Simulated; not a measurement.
Single-point calculation of Cu

Cu (1 atom in the cell), set up with DFT, PBE, plane waves, PAW.

The structure was made by a generator, so it may or may not be a known phase.

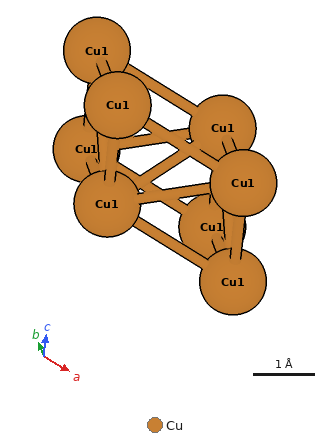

Figure 1. The structure (ball-and-stick view of the cell of the calculation, seen at an oblique angle; atoms are numbered from 1 in the order of the input). Near neighbours in the crystal (not all of them lie inside the picture): Cu has 12 Cu at 2.57 Å.

The input:
```yaml
crystal:
  lattice:
    - [-1.2828770099, 1.2828770099, 1.8154622057]
    - [1.2828770099, -1.2828770099, 1.8154622057]
    - [1.2828770099, 1.2828770099, -1.8154622057]
  atoms:
    - { symbol: Cu, position: [0.0, 0.0, 0.0] }
basis:
  ecutwfc: 420
kpoints:
  mp_grid: { grid: [30, 30, 30], kspacing: 0.3 }
hamiltonian:
  xc: pbe
scf:
  occupations: { method: gaussian, width: 0.1 }
  max_iter: 75
output:
  forces: true
  eigenvalues: true
  stress: true
```

Run on 1 thread of Arm Neoverse V2, 24 GiB of memory available, shared host.

Run as:
```bash
dft run input.yaml --threads 1 --pin off --max-ram 2560MiB --backend cpu --events-out ev --progress --plain --runs-dir out
```

What the program printed:
```
Error: invalid value for `kpoints.mp_grid.kspacing`: mutually exclusive with `grid` — set one or the other
```

What the run reported:

```csv
quantity,value
outcome,refused by the program
space group (tolerance 0.01 Å),Fm-3m (225)
```

The input was spoiled on purpose: a mesh with a zero or a mesh and a spacing (`kpoints.mp_grid.kspacing`). The program refused the input: “invalid value for `kpoints.mp_grid.kspacing`: mutually exclusive with `grid` — set one or the other”

The run behind this lasted 0.04 s of wall time on one thread of Arm Neoverse V2. The machine was shared, and the program was a development build.
